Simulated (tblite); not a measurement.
# C6H10O3S: the cost of one run

Programs: PySCF 2.14.0 with density-fitted response routines of our own, and tblite 0.8.0. All values are computed, except where a source is named. Atoms count from 0 throughout.

### Step 1. The starting structure

20 atoms, charge 0, multiplicity 1; geometry from: MMFF94s geometry. This is the first candidate.

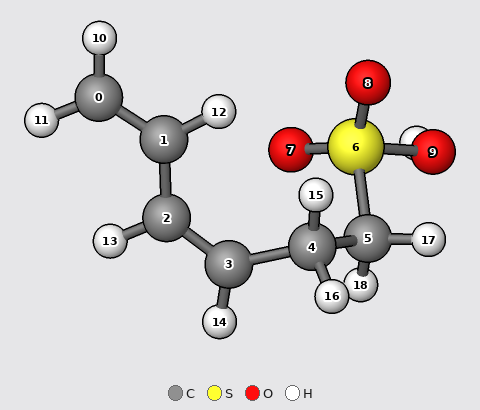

The starting geometry (carbon grey, sulfur yellow, oxygen red, hydrogen white), atoms numbered.

### Step 2. GFN2-xTB relaxation, isomer A, conformer 1

What the job is given:

```
{"job": {"xc": "GFN2-xTB", "basis": "xTB", "kind": "relax"}, "charge": 0, "multiplicity": 1}
C     -2.985100     1.323300     1.044300
C     -1.993300     0.506100     0.717600
C     -1.747600     0.035700    -0.617000
C     -0.790900    -0.793300    -1.030800
C      0.249000    -1.486600    -0.172100
C      1.657500    -0.984400    -0.448200
S      1.958300     0.624700     0.278100
O      1.443300     1.674400    -0.561100
O      1.728500     0.570600     1.707500
O      3.552700     0.663000     0.060800
H     -3.129600     1.657100     2.068400
H     -3.702800     1.690600     0.308800
H     -1.321600     0.184700     1.530000
H     -2.428100     0.429500    -1.384400
H     -0.757100    -1.027900    -2.084200
H      0.016100    -1.425600     0.900500
H      0.212200    -2.549000    -0.428600
H      2.377900    -1.674600     0.020200
H      1.883300    -0.911500    -1.509300
H      3.772300     1.503900    -0.403600
```

On the command line:

```bash
$ OMP_NUM_THREADS=1 python ens_run.py task.json out
```

This one command runs the whole study; its stages follow in the order run.

Q: Estimate the wall time of this first job on 1 thread of Intel Xeon at 2.50GHz, shared host.

About 3.1 s.
